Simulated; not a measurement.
# SnO2 (2H monolayer): the gap up the ladder of methods

Wanted: a ladder of band gaps for SnO2 (2H monolayer), cheapest first.

Program: an electronic-structure code. Level of theory: density functionals, hybrids and G0W0, plane waves, PAW. Results are calculated unless marked as measured.

## Step 1: The starting structure

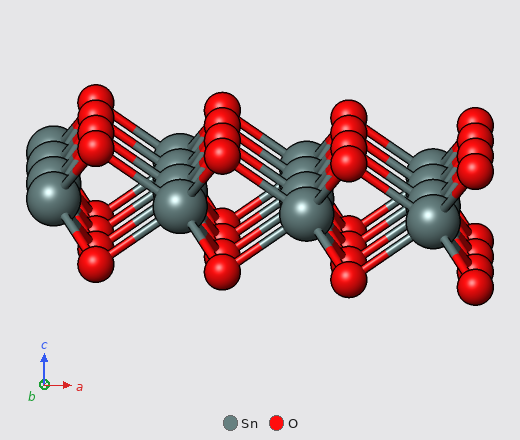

Start, viewed nearly edge on; tin teal, oxygen red. 4×4×1 cells are drawn.

The cell holds 3 atoms: 1 Sn and 2 O. Cell: a = 3.063 Å, b = 3.063 Å, c = 28.100 Å, α = 90.0°, β = 90.0°, γ = 120.0°. Vacuum lies along c.

The structure was relaxed with PBEsol. The runs that relaxed it are not among those shown. The Coulomb interaction is cut off across the vacuum.

## Step 2: PBEsol on the 9×9×1 mesh

Levels along a band path, at the cheap level, show where the edges lie and whether the meshes to come will hold them.

This step: DFT, PBEsol, plane waves, PAW; PAW set soft_1.

input.yaml reads:

```yaml
crystal:
  lattice:
    - [3.0633657874, 0.0, 0.0]
    - [-1.5316828937, 2.652952593, 0.0]
    - [0.0, 0.0, 28.1]
  atoms:
    - { symbol: Sn, position: [0.3333333333, 0.6666666667, 0.5] }
    - { symbol: O, position: [0.6666666667, 0.3333333333, 0.5434533073] }
    - { symbol: O, position: [0.6666666667, 0.3333333333, 0.4565466927] }
  periodic: [true, true, false]
kpoints:
  mp_grid: { grid: [9, 9, 1] }
  band_path:
    path:
      - [0, 0, 0]
      - [0.5, 0, 0]
      - [0.3333333333333, 0.3333333333333, 0]
      - [0, 0, 0]
    npoints: 10
hamiltonian:
  xc: pbesol
  pseudopotentials: { kind: paw, paw: { folder: soft_1 }, xc_functional: pbe }
scf:
  occupations: { method: fermi_dirac, width: 0.02 }
  n_extra_bands: 5
output:
  eigenvalues: true
  forces: true
  stress: true
  write_density: true
  write_potential: true
  elf: true
  volumetric_format: npy
```

Started as:

```bash
dft run input.yaml --threads 8 --pin off --max-ram 17510MiB --backend cpu --events-out ev --progress --plain --runs-dir out
```

Numbers of over 12 decimals in the logs are rounded to 6 here.

Output:

```text
scf.n_extra_bands = 5 over 13 filled bands (N_el = 26.0): the run solves 18 bands
Engine: dft, aarch64-unknown-linux-gnu
Pseudopotentials: kind: paw
Pseudopotential: Sn, paw, valence charge 14, recommended cutoff 420 eV (normal), soft_1/Sn.paw
Pseudopotential: O, paw, valence charge 6, recommended cutoff 420 eV (normal), soft_1/O.paw
Functional definition: PBEsol
  exchange = pbesol_x
  correlation = pbesol_c
Crystal: 3 atoms, lattice volume = 228.368 Å³
Basis set: ecut = 420 eV, 4437 PW (Γ), exchange–correlation on 48×48×384 points (8 copies of the dense FFT grid, shifted against one another)
Bands: 18, of which v1, the nominal top of the filled ones, is band 13 counted from 1 (12 counted from 0)
Symmetry: 12 space group operations
Space group: P-6m2 (ITA 187), of the structure as read, at distance tolerance 6.1e-5 Å
k-points: 12 of 81 (time reversal used)
Non-local potential: Sn, projectors of the file, l = 0: 2, l = 1: 2, l = 2: 2, l = 3: 1
Non-local potential: O, projectors of the file, l = 0: 2, l = 1: 2, l = 2: 1
PAW form: soft (Blöchl's): semilocal exchange-correlation on the pseudo side does not see the compensation charge
PAW frozen core: Sn, regenerated for the run's functional, and the local potential with it (the file was generated under x = pbe(κ = 0.804, μ = 0.219515), c = pbe(β = 0.066725))
PAW frozen core: O, regenerated for the run's functional, and the local potential with it (the file was generated under x = pbe(κ = 0.804, μ = 0.219515), c = pbe(β = 0.066725))
PAW one-centre angular grid: Sn, 590 points (default); XC on 64 Gauss nodes
PAW one-centre angular grid: O, 110 points (default); XC on 64 Gauss nodes
Initial density: superposition of atomic densities (neutral atoms: chi_scale 0, normalization atom)
Initial wavefunctions: pseudopotential atomic-orbital guess
Functional: x = pbesol(κ = 0.804, μ = 0.123457), c = pbesol(β = 0.046)
SCF iter   1: F=—  HF=-7072.195726 eV  |F-HF|=—  |Δ(HF+E_count)|=         —  Δρ=5.87e-2  dr2=9.59e0  ethr=3.10e-3  ⟨swp⟩=13.3  Hψ=1974  notcnv=0
preconditioner: auto → none  [insulator: Δε(μ)=2.406 eV  Ē_g=19.554 eV  σ=0.020 eV  W_gap=1.00  n_scr=16 (ndim 8)  ℏωp=12.5 eV  f_vac=0.795  D(μ)=0.00/eV (n_scr^D=0)  ε∞_Penn≈1.4]
SCF iter   2: F=—  HF=-7070.783496 eV  |F-HF|=—  |Δ(HF+E_count)|=    1.41e0  Δρ=4.97e-2  dr2=4.49e0  ethr=3.10e-3  ⟨swp⟩=5.8  Hψ=883  notcnv=0  defer=12
preconditioner: auto → LDOS  [insulator: Δε(μ)=0.683 eV  Ē_g=19.938 eV  σ=0.020 eV  W_gap=0.77  n_scr=16 (ndim 8)  ℏωp=12.5 eV  f_vac=0.803  D(μ)=1.08/eV (n_scr^D=8)  ε∞_Penn≈1.4  β→1.0]
SCF iter   3: F=—  HF=-7069.615775 eV  |F-HF|=—  |Δ(HF+E_count)|=    1.17e0  Δρ=5.59e-3  dr2=4.15e-2  ethr=3.10e-3  ⟨swp⟩=4.9  Hψ=760  notcnv=0  defer=11
SCF iter   4: F=—  HF=-7069.611264 eV  |F-HF|=—  |Δ(HF+E_count)|=   4.51e-3  Δρ=7.05e-4  dr2=1.29e-3  ethr=1.60e-4  ⟨swp⟩=4.0  Hψ=601  notcnv=0  defer=11
SCF iter   5: F=—  HF=-7069.610913 eV  |F-HF|=—  |Δ(HF+E_count)|=   3.51e-4  Δρ=1.54e-4  dr2=2.05e-5  ethr=4.96e-6  ⟨swp⟩=3.7  Hψ=565  notcnv=0  defer=11
SCF iter   6: F=—  HF=-7069.611096 eV  |F-HF|=—  |Δ(HF+E_count)|=   1.84e-4  Δρ=3.69e-5  dr2=1.84e-6  ethr=7.89e-8  ⟨swp⟩=3.8  Hψ=585  notcnv=0  defer=11
SCF iter   7: F=-7069.611107 eV  HF=-7069.611106 eV  |F-HF|=1.70e-7  |Δ(HF+E_count)|=   9.99e-6  Δρ=3.91e-6  dr2=2.46e-8  ethr=3.85e-10  ⟨swp⟩=28.9  Hψ=2995  notcnv=0
SCF 1 converged in 7 iterations: F = -7069.611107 eV  dr2 = 2.46e-8
[...]
NSCF: frozen V_eff on 31 k-points
WARN: The output density's exchange-correlation potential varies sharply where the density is thin. Do not read a vacuum level from v_tot or v_xc, or from such a field of the output density. On a cell that repeats whose density bears no net charge and no dipole along the vacuum's axis use v_es (v_loc + v_h of the components); under efield.dipole_correction with no amplitude use v_es + v_field, which holds any externa [...]
SCF converged after 7 iterations
Free energy (F): -7069.611107 eV
Harris-Foulkes:  -7069.611106 eV  (|F-HF|=1.70e-7)
Internal energy: -7069.611107 eV  (E = F + TS)
E sigma→0 (E₀):  -7069.611107 eV
Fermi energy:    -8.149347 eV
--- Per-component energies (eV) ---
  E_band       = -527.341198
  E_kinetic    = 504.380706
  E_local      = -46096.212100  (includes V_loc(G=0)·N_el)
  E_nonlocal   = 252.161868
  E_hartree    = 22742.920289
  E_xc         = -265.097354
  E_vxc        = -260.751771  (∫ρ·V_xc dr)
  E_paw        = -4611.728623  (= ΣΔE_a)
  E_vpaw       = -412.767374  (= ΣTr[D̂ρ^β])
  E_aug_tail   = 0.001715  (compensation charges beyond the density's cutoff)
  E_ewald      = 20403.606976
  E_core_change = 0.355415  (= ΣΔE_core)
  E_smearing   = -0.000000  (= −TS)
  E_closure    = -0.000000  (closes the sum)
  Σ components = -7069.611107   (vs F -7069.611107, Δ=0.00e0)
--- Forces (eV/Å), atoms counted from 1 ---
  atom   1  Sn    -0.00000000     0.00000000     0.00000000
  atom   2  O      0.00000000    -0.00000000     0.00038874
  atom   3  O      0.00000000    -0.00000000    -0.00038874
  max |Σ_I F_I| component: 1.85e-17 eV/Å
--- 2D stress c σ (N/m, compression-positive) ---
        0.039884       0.000000       0.000000
        0.000000       0.039884       0.000000
        0.000000       0.000000       0.000000
  P = ½ c Tr σ = 0.0399 N/m
--- Band table (eV; the first three rows and the last of 12) ---
  k-point 0: bands = [... 9 lower, -9.8903, -9.3345, -9.3345, -9.2366, -7.8188, -2.6919, -0.2640 (-0.2712°), -0.0530, ... 1 higher]
  k-point 1: bands = [... 9 lower, -10.0631, -9.8086, -9.3549, -9.1593, -7.1233, -2.0973, -0.0409 (-0.0464°), 0.2091, ... 1 higher]
  k-point 2: bands = [... 9 lower, -10.7872, -10.4840, -9.4062, -8.9703, -6.0644, -1.0384, -0.8105 (-0.8105°), 0.7143, ... 1 higher]
  k-point 11: bands = [... 9 lower, -11.9047, -11.6040, -10.5058, -8.5110, -3.6576, -3.5801, 1.4827, 2.0860, ... 1 higher]
  ° read free of the cell's end (the report's vacuum.weakly_bound_levels)
```

Wall time 1.7 s (8 threads of Arm Neoverse V2, shared host); peak memory 0.59 GiB; 12 s of CPU time.

Numbers from this step:

```yaml
filled_bands: 13
gap: 0.6922 eV
valence_top_at: K
conduction_bottom_at: Γ
least_direct_gap: 1.418 eV
cell_height: 28.10 Å
thickness_between_outer_atoms: 2.442 Å
ionisation_potential_top_face: 8.511 eV
electron_affinity_top_face: 7.819 eV
```

The gap is indirect, with the least direct gap 0.73 eV higher.

## Step 3: PBEsol+SOC on the 9×9×1 mesh

The many-body steps leave out spin-orbit coupling, so its effect is taken from a two-component run, with twice the bands.

This step: DFT, PBEsol with spin-orbit coupling, plane waves, PAW; PAW set soft_1.

input.yaml, the sections that differ from step 2:

```yaml
hamiltonian:
  xc: pbesol
  pseudopotentials: { kind: paw_fr, paw: { folder: soft_1 }, xc_functional: pbe }
scf:
  occupations: { method: fermi_dirac, width: 0.02 }
  n_extra_bands: 10
magnetization:
  noncollinear: true
  spin_orbit: true
output:
  eigenvalues: true
  forces: true
  stress: true
# crystal, kpoints: as in step 2
```

Output:

```text
[...]
non-collinear run that drives no moment, with spin-orbit: no starting moment large enough to seed its density (crystal.atoms[].spin), no starting occupations that ask for one, no magnetisation constraint and no magnetic field, so the semilocal B_xc is pinned to zero
Crystal: 3 atoms, lattice volume = 228.368 Å³
Basis set: ecut = 420 eV, 4437 PW (Γ), exchange–correlation on 48×48×384 points (8 copies of the dense FFT grid, shifted against one another)
Bands: 36, of which v1, the nominal top of the filled ones, is band 26 counted from 1 (25 counted from 0)
Symmetry: 12 space group operations + 12 with time reversal
[...]
k-points: 12 of 81 (time reversal used)
Projection manifold: j_resolved (fully-relativistic pseudo-atomic orbitals)
[...]
--- Forces (eV/Å), atoms counted from 1 ---
  atom   1  Sn    -0.00000000     0.00000000     0.00000000
  atom   2  O      0.00000000    -0.00000000    -0.00051270
  atom   3  O      0.00000000    -0.00000000     0.00051270
  max |Σ_I F_I| component: 3.70e-17 eV/Å
--- 2D stress c σ (N/m, compression-positive) ---
        0.007689       0.000000       0.000000
        0.000000       0.007689       0.000000
        0.000000       0.000000       0.000000
  P = ½ c Tr σ = 0.0077 N/m
--- Band table (eV; the first three rows and the last of 12) ---
  k-point 0: bands = [... 22 lower, -9.3183, -9.3183, -9.2356, -9.2356, -7.8146, -7.8146, -2.7206, -2.7206, ... 6 higher]
  k-point 1: bands = [... 22 lower, -9.3537, -9.3537, -9.1591, -9.1591, -7.1200, -7.1200, -2.1286, -2.1286, ... 6 higher]
  k-point 2: bands = [... 22 lower, -9.4051, -9.4051, -8.9704, -8.9704, -6.0618, -6.0618, -1.1446, -1.1446, ... 6 higher]
  k-point 11: bands = [... 22 lower, -10.5064, -10.4997, -8.5134, -8.5086, -3.7330, -3.5902, -3.5830, -3.5647, ... 6 higher]
  ° read free of the cell's end (the report's vacuum.weakly_bound_levels)
[key lines of the parts left out:]
SCF converged after 8 iterations
Magnetization: |M| = 0.0000 μB,  M = (+0.0000, +0.0000, +0.0000) μB
Free energy (F): -7071.694602 eV
Fermi energy:    -8.147174 eV
```

Run time: 9.7 s. Hardware: 8 threads; peak memory 1.4 GiB.

Numbers from this step:

```yaml
filled_bands: 26
gap: 0.6940 eV
valence_top_at: K
conduction_bottom_at: Γ
least_direct_gap: 1.421 eV
cell_height: 28.10 Å
thickness_between_outer_atoms: 2.442 Å
ionisation_potential_top_face: 8.509 eV
electron_affinity_top_face: 7.815 eV
```

The gap is that of PBEsol.

## Step 4: r2SCAN on the 9×9×1 mesh

r2SCAN sits between gradient functionals and hybrids in what it does to gaps, at little more than semilocal cost.

This step: DFT, r2SCAN, plane waves, PAW; PAW set soft_1.

input.yaml reads:

```yaml
crystal:
  lattice:
    - [3.0633657874, 0.0, 0.0]
    - [-1.5316828937, 2.652952593, 0.0]
    - [0.0, 0.0, 28.1]
  atoms:
    - { symbol: Sn, position: [0.3333333333, 0.6666666667, 0.5] }
    - { symbol: O, position: [0.6666666667, 0.3333333333, 0.5434533073] }
    - { symbol: O, position: [0.6666666667, 0.3333333333, 0.4565466927] }
  periodic: [true, true, false]
kpoints:
  mp_grid: { grid: [9, 9, 1] }
  band_path:
    path: [[0.0, 0.0, 0.0], [0.5, 0.0, 0.0], [0.3333333333, 0.3333333333, 0.0]]
    npoints: 1
hamiltonian:
  xc: r2scan
  pseudopotentials: { kind: paw, paw: { folder: soft_1 } }
scf:
  occupations: { method: fixed }
  n_extra_bands: 5
output:
  eigenvalues: true
  forces: true
  stress: true
  write_density: true
  write_potential: true
  elf: true
  volumetric_format: npy
```

Output:

```text
[...]
Crystal: 3 atoms, lattice volume = 228.368 Å³
Basis set: ecut = 500 eV, 5875 PW (Γ), exchange–correlation on 96×96×864 points (64 copies of the dense FFT grid, shifted against one another)
Bands: 18, of which v1, the nominal top of the filled ones, is band 13 counted from 1 (12 counted from 0)
Symmetry: 12 space group operations
[...]
k-point 1: bands = [... 9 lower, -10.4729, -10.1977, -9.7538, -9.5734, -7.1209, -1.6397 (-1.6397°), 0.2636 (0.2243°), 0.4277, ... 1 higher]
  k-point 2: bands = [... 9 lower, -11.1691, -10.8947, -9.8053, -9.3834, -6.0084, -0.5896 (-0.5896°), -0.3178 (-0.3178°), 1.0394, ... 1 higher]
  k-point 11: bands = [... 9 lower, -12.2788, -12.0567, -10.9081, -8.9224, -3.4267, -3.3080, 2.0030, 2.7457, ... 1 higher]
  ° read free of the cell's end (the report's vacuum.weakly_bound_levels)
[key lines of the parts left out:]
SCF converged after 9 iterations
Free energy (F): -7173.889507 eV
Fermi energy:    -8.922369 eV
P = ½ c Tr σ = -0.3145 N/m
```

Wall time 2.7 s (8 threads); peak memory 0.99 GiB.

This step gave:

* gap: 1.109 eV
* valence top at: K
* conduction bottom at: Γ
* least direct gap: 1.839 eV
* ionisation potential (top face): 8.922 eV
* electron affinity (top face): 7.814 eV

The gap stands +0.42 eV against PBEsol.

## Step 5: HSE06 on the 6×6×1 mesh

HSE06 mixes in a quarter of exact exchange at short range. Exchange couples all pairs of k points, which makes a full band path dear, so levels are read on the mesh and at chosen points.

This step: DFT, HSE06, plane waves, PAW; PAW set soft_1.

input.yaml: that of step 4 with these lines changed.

```diff
@@ -11,3 +11,3 @@
 kpoints:
-  mp_grid: { grid: [9, 9, 1] }
+  mp_grid: { grid: [6, 6, 1] }
   band_path:
@@ -16,3 +16,3 @@
 hamiltonian:
-  xc: r2scan
+  xc: hse06
   pseudopotentials: { kind: paw, paw: { folder: soft_1 } }
@@ -21,9 +21,4 @@
   n_extra_bands: 5
+  convergence: { dr2_threshold: 1.0e-10 }
 output:
   eigenvalues: true
-  forces: true
-  stress: true
-  write_density: true
-  write_potential: true
-  elf: true
-  volumetric_format: npy
```

Output:

```text
[...]
davidson cushion auto → on  (no smearing: the cushion is to keep the highest requested band from converging to the state above it; pin scf.eigensolver.cushion to override)
Crystal: 3 atoms, lattice volume = 228.368 Å³
Basis set: ecut = 420 eV, 4437 PW (Γ)
Bands: 18, of which v1, the nominal top of the filled ones, is band 13 counted from 1 (12 counted from 0)
Symmetry: 12 space group operations
[...]
k-points: 7 of 36 (time reversal used)
[...]
k-point 0: bands = [... 9 lower, -11.0136, -10.5195, -10.4372, -10.4372, -7.7304, -2.1718, -0.1990, 0.0056, ... 1 higher]
  k-point 1: bands = [... 9 lower, -11.4336, -11.4066, -10.4891, -10.3445, -6.3978, -0.9206, 0.2641, 0.6209, ... 1 higher]
  k-point 2: bands = [... 9 lower, -12.9641, -12.1417, -10.5895, -10.0050, -4.8704, -2.1896, 1.1022, 2.0013, ... 1 higher]
  k-point 6: bands = [... 9 lower, -13.1717, -13.0747, -11.7167, -9.7583, -3.2311, -2.9263, 2.3601, 3.0702, ... 1 higher]
  the weakly bound empty levels are not read free of the cell's end (exact_exchange)
[key lines of the parts left out:]
Free energy (F): -7160.481999 eV
Fermi energy:    -9.758347 eV
```

Wall time 13 s (8 threads); peak memory 2.4 GiB; 87 s of CPU time.

This step gave:

```yaml
gap: 2.028 eV
valence_top_at: K
conduction_bottom_at: Γ
least_direct_gap: 2.707 eV
ionisation_potential_top_face: 9.758 eV
electron_affinity_top_face: 7.730 eV
```

The gap stands +1.34 eV against PBEsol.

## Step 6: PBE0 on the 6×6×1 mesh

PBE0 keeps its quarter of exact exchange at all distances, which suits crystals with ε∞ near 4 best.

This step: DFT, PBE0, plane waves, PAW; PAW set soft_1.

input.yaml: that of step 5 with these lines changed.

```diff
@@ -16,3 +16,3 @@
 hamiltonian:
-  xc: hse06
+  xc: pbe0
   pseudopotentials: { kind: paw, paw: { folder: soft_1 } }
@@ -21,3 +21,2 @@
   n_extra_bands: 5
-  convergence: { dr2_threshold: 1.0e-10 }
 output:
```

Output:

```text
[...]
Crystal: 3 atoms, lattice volume = 228.368 Å³
Basis set: ecut = 420 eV, 4437 PW (Γ)
Bands: 18, of which v1, the nominal top of the filled ones, is band 13 counted from 1 (12 counted from 0)
Symmetry: 12 space group operations
[...]
k-points: 7 of 36 (time reversal used)
[...]
k-point 0: bands = [... 9 lower, -11.3984, -10.9279, -10.8392, -10.8392, -7.4064, -1.8206, -0.0398, 0.1125, ... 1 higher]
  k-point 1: bands = [... 9 lower, -11.8431, -11.7979, -10.8925, -10.7544, -6.0480, -0.5654, 0.4700, 0.7322, ... 1 higher]
  k-point 2: bands = [... 9 lower, -13.3822, -12.5414, -10.9941, -10.4146, -4.5035, -1.8218, 1.4585, 2.2083, ... 1 higher]
  k-point 6: bands = [... 9 lower, -13.5900, -13.4851, -12.1285, -10.1683, -2.8611, -2.5448, 2.7454, 3.4496, ... 1 higher]
  the weakly bound empty levels are not read free of the cell's end (exact_exchange)
[key lines of the parts left out:]
Free energy (F): -7159.911214 eV
Fermi energy:    -10.168299 eV
```

Elapsed: 12 s, on 8 threads; peak memory 2.4 GiB.

This step gave:

```
gap                             : 2.762 eV
valence top at                  : K
conduction bottom at            : Γ
least direct gap                : 3.433 eV
ionisation potential (top face) : 10.17 eV
electron affinity (top face)    : 7.406 eV
```

The gap stands +2.07 eV against PBEsol.

[end of part 1 of 2]

[Paths, hosts, dates, memory and timing lines, banners, echoed tables and standing remarks are left out of the program output.]

[Logs are printed without paths, hosts, clocks, repeated set-up lines and the standing remarks that a program may print on its own settings, such as how far it seeks lower states.]

[Runs of the session that timed out or met a known fault of the program may be left out.]

[Cells called generated may have been cut or substituted from an entry of the Crystallography Open Database or the Materials Project.]

[Hosts, paths, dates, database ids (printed as entryN), source tags and the programs' standing remarks are cut or masked in the printed files.]
